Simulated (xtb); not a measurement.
## Frequency calculation, with input and output: C₂H₇AlO₂ (part 1 of 2)

System: C₂H₇AlO₂, SMILES C[O][AlH][O]C.
Method: GFN2-xTB (xtb 6.7.1 later snapshot).

The geometry was optimised with GFN2-xTB.

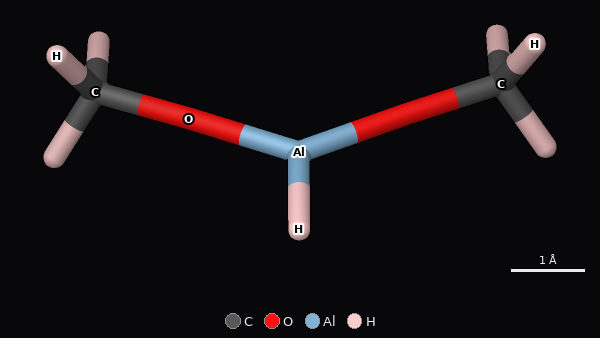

*The structure (stick view, seen at a tilt). Sticks mark near contacts.*

## Input file (mol.coord)
```
$coord
     -4.646005060960     -2.483175716803      0.463020695056  c
     -2.075561791721     -1.876157891051      0.518880999300  o
      0.973057776092     -1.252075838393      0.619130970211  al
      2.524711897023      1.309334539969     -0.232511902374  o
      3.915247968567      3.442306211357     -0.936510472842  c
     -4.922642068344     -4.275089617218     -0.525532835258  h
     -5.711149191105     -1.008716908064     -0.513835430547  h
     -5.367426906297     -2.664683911074      2.389558684589  h
      2.581441475284     -3.331700541283      1.652508804201  h
      5.471947658250      2.887955052698     -2.175112563967  h
      4.691812022221      4.360713107925      0.742284421753  h
      2.710094029848      4.787148705208     -1.937441709273  h
$end
```

## File detailed.inp
```
$chrg 0
$spin 0
$hess
   isotope: 10,2.0141
$end
```

Machine: 1 thread of Arm Neoverse V1, 24 GiB of memory available, shared host.

Command:
```bash
xtb mol.coord --input detailed.inp --hess | tee run.log
```

## Output
```
* xtb version 6.7.1
   ID    Z sym.   atoms
    1    6 c      1, 5
    2    8 o      2, 4
    3   13 al     3
    4    1 h      6-12
mass of atom  10  changed to 2.0141000000000000

           -------------------------------------------------
          |                Calculation Setup                |
           -------------------------------------------------

          program call               : xtb mol.coord --input detailed.inp --hess
          coordinate file            : mol.coord
          omp threads                :                     1

           -------------------------------------------------
          |                 G F N 2 - x T B                 |
           -------------------------------------------------

      * Hamiltonian:
        H0-scaling (s, p, d)           1.850000    2.230000    2.230000
        zeta-weighting                 0.500000
      * Dispersion:
        s8                             2.700000
        a1                             0.520000
        a2                             5.000000
        s9                             5.000000
      * Repulsion:
        kExp                           1.500000    1.000000
        rExp                           1.000000
      * Coulomb:
        alpha                          2.000000
        third order                    shell-resolved
        anisotropic                    true
        a3                             3.000000
        a5                             4.000000
        cn-shift                       1.200000
        cn-exp                         4.000000
        max-rad                        5.000000

          ...................................................
          :                      SETUP                      :
          :.................................................:
          :  # basis functions                  33          :
          :  # atomic orbitals                  32          :
          :  # shells                           18          :
          :  # electrons                        30          :
          :  max. iterations                   250          :
          :  Hamiltonian                  GFN2-xTB          :
          :  restarted?                      false          :
          :  GBSA solvation                  false          :
          :  PC potential                    false          :
          :  electronic temp.          300.0000000     K    :
          :  accuracy                    1.0000000          :
          :  -> integral cutoff          0.2500000E+02      :
          :  -> integral neglect         0.1000000E-07      :
          :  -> SCF convergence          0.1000000E-05 Eh   :
          :  -> wf. convergence          0.1000000E-03 e    :
          :  Broyden damping             0.4000000          :
          :  net charge                          0          :
          :  unpaired electrons                  0          :
          ...................................................

 iter      E             dE          RMSdq      gap      omega  full diag
   1    -17.2387465 -0.172387E+02  0.144E+01    5.09       0.0  T
   2    -17.3175988 -0.788523E-01  0.766E+00    5.32       1.0  T
   3    -17.3196598 -0.206105E-02  0.160E+00    4.76       1.0  T
   4    -17.3286047 -0.894492E-02  0.723E-01    5.19       1.0  T
   5    -17.3288254 -0.220645E-03  0.350E-01    5.16       1.0  T
   6    -17.3288325 -0.715494E-05  0.143E-01    5.15       1.0  T
   7    -17.3288454 -0.128856E-04  0.426E-02    5.18       1.0  T
   8    -17.3288511 -0.574257E-05  0.890E-03    5.17       3.2  T
   9    -17.3288511  0.730235E-07  0.572E-03    5.18       5.0  T
  10    -17.3288512 -0.892367E-07  0.149E-03    5.17      19.4  T
  11    -17.3288512 -0.816329E-08  0.259E-04    5.17     111.4  T
  12    -17.3288512 -0.335731E-09  0.240E-04    5.17     120.3  T

   *** convergence criteria satisfied after 12 iterations ***

         #    Occupation            Energy/Eh            Energy/eV
      -------------------------------------------------------------
         1        2.0000           -0.6789488             -18.4751
       ...           ...                  ...                  ...
         9        2.0000           -0.5233639             -14.2415
        10        2.0000           -0.5220771             -14.2064
        11        2.0000           -0.4285013             -11.6601
        12        2.0000           -0.4274153             -11.6306
        13        2.0000           -0.4243589             -11.5474
        14        2.0000           -0.4228153             -11.5054
        15        2.0000           -0.4177750             -11.3682 (HOMO)
        16                         -0.2276051              -6.1935 (LUMO)
        17                         -0.1310919              -3.5672
        18                         -0.0494280              -1.3450
        19                         -0.0445394              -1.2120
        20                         -0.0230197              -0.6264
       ...                                ...                  ...
        32                          1.2084206              32.8828
      -------------------------------------------------------------
                  HL-Gap            0.1901699 Eh            5.1748 eV
             Fermi-level           -0.3226901 Eh           -8.7808 eV

 SCC (total)                   0 d,  0 h,  0 min,  0.005 sec
 SCC setup                      ...        0 min,  0.000 sec (  1.208%)
 Dispersion                     ...        0 min,  0.000 sec (  0.856%)
 classical contributions        ...        0 min,  0.000 sec (  0.174%)
 integral evaluation            ...        0 min,  0.001 sec ( 12.951%)
 iterations                     ...        0 min,  0.003 sec ( 57.737%)
 molecular gradient             ...        0 min,  0.001 sec ( 25.786%)
 printout                       ...        0 min,  0.000 sec (  1.079%)

         :::::::::::::::::::::::::::::::::::::::::::::::::::::
         ::                     SUMMARY                     ::
         :::::::::::::::::::::::::::::::::::::::::::::::::::::
         :: total energy             -17.169928451070 Eh    ::
         :: gradient norm              0.000152887987 Eh/a0 ::
         :: HOMO-LUMO gap              5.174785116623 eV    ::
         ::.................................................::
         :: SCC energy               -17.328853700994 Eh    ::
         :: -> isotropic ES            0.067539740798 Eh    ::
         :: -> anisotropic ES          0.008811249627 Eh    ::
         :: -> anisotropic XC         -0.003336699398 Eh    ::
         :: -> dispersion             -0.004733863884 Eh    ::
         :: repulsion energy           0.158925249924 Eh    ::
         :: add. restraining           0.000000000000 Eh    ::
         :: total charge              -0.000000000000 e     ::
         :::::::::::::::::::::::::::::::::::::::::::::::::::::

           -------------------------------------------------
          |                Numerical Hessian                |
           -------------------------------------------------
step length          :   0.00500
SCC accuracy         :   0.30000
Hessian scale factor :   1.00000
frozen atoms in %    :   0.00000    0
RMS gradient         :   0.00015
estimated CPU  time      0.00 min

writing file <hessian>, containing the non-mass-weighted Hessian matrix in atomic units (Eₕ/Bohr²).

 projected vibrational frequencies (cm⁻¹)
eigval :       -0.00    -0.00    -0.00     0.00     0.00     0.00
eigval :       20.12    26.28    97.05   157.41   185.78   203.48
eigval :      214.40   428.11   546.54   615.08   766.77   923.17
eigval :     1102.25  1140.37  1142.77  1209.73  1224.25  1296.37
eigval :     1334.24  1417.83  1467.59  1480.79  1481.24  2032.58
eigval :     2161.92  2952.80  2953.53  2955.17  2963.89  2968.48
           -------------------------------------------------
          |                Property Printout                |
           -------------------------------------------------

    * Orbital Energies and Occupations

         #    Occupation            Energy/Eh            Energy/eV
      -------------------------------------------------------------
         1        2.0000           -0.6789493             -18.4752
       ...           ...                  ...                  ...
         3        2.0000           -0.6199214             -16.8689
         4        2.0000           -0.6055669             -16.4783
         5        2.0000           -0.5458225             -14.8526
         6        2.0000           -0.5260893             -14.3156
         7        2.0000           -0.5256958             -14.3049
         8        2.0000           -0.5239969             -14.2587
         9        2.0000           -0.5233641             -14.2415
        10        2.0000           -0.5220772             -14.2064
        11        2.0000           -0.4285016             -11.6601
        12        2.0000           -0.4274154             -11.6306
        13        2.0000           -0.4243591             -11.5474
        14        2.0000           -0.4228154             -11.5054
        15        2.0000           -0.4177750             -11.3682 (HOMO)
        16                         -0.2276074              -6.1935 (LUMO)
        17                         -0.1310931              -3.5672
        18                         -0.0494287              -1.3450
        19                         -0.0445412              -1.2120
        20                         -0.0230212              -0.6264
        21                          0.0539238               1.4673
        22                          0.1301369               3.5412
        23                          0.1346627               3.6644
        24                          0.1489198               4.0523
        25                          0.1490412               4.0556
        26                          0.2110416               5.7427
       ...                                ...                  ...
        32                          1.2084199              32.8828
      -------------------------------------------------------------
                  HL-Gap            0.1901676 Eh            5.1747 eV
             Fermi-level           -0.3226912 Eh           -8.7809 eV

     #   Z          covCN         q      C6AA      α(0)
     1   6          3.633     0.044    20.226     6.473
     2   8          1.586    -0.326    19.515     5.961
     3  13          2.379     0.368   101.255    21.097
     4   8          1.586    -0.326    19.515     5.961
     5   6          3.633     0.044    20.226     6.473
     6   1          0.924     0.043     2.409     2.427
     7   1          0.924     0.045     2.381     2.413
     8   1          0.924     0.043     2.412     2.429
     9   1          0.889    -0.065     4.485     3.314
    10   1          0.924     0.043     2.408     2.427
    11   1          0.924     0.043     2.412     2.429
    12   1          0.924     0.045     2.381     2.413

 Mol. C6AA /au·bohr⁶  :       1497.322684
 Mol. C8AA /au·bohr⁸  :      49221.962279
 Mol. α(0) /au        :         63.818733

Wiberg/Mayer (AO) data.
largest (>0.10) Wiberg bond orders for each atom
```

Cost: the xtb run behind this (12 atoms in its input) took 0.31 s of wall time on one thread of Arm Neoverse V1. The machine was shared, so the time is rough.
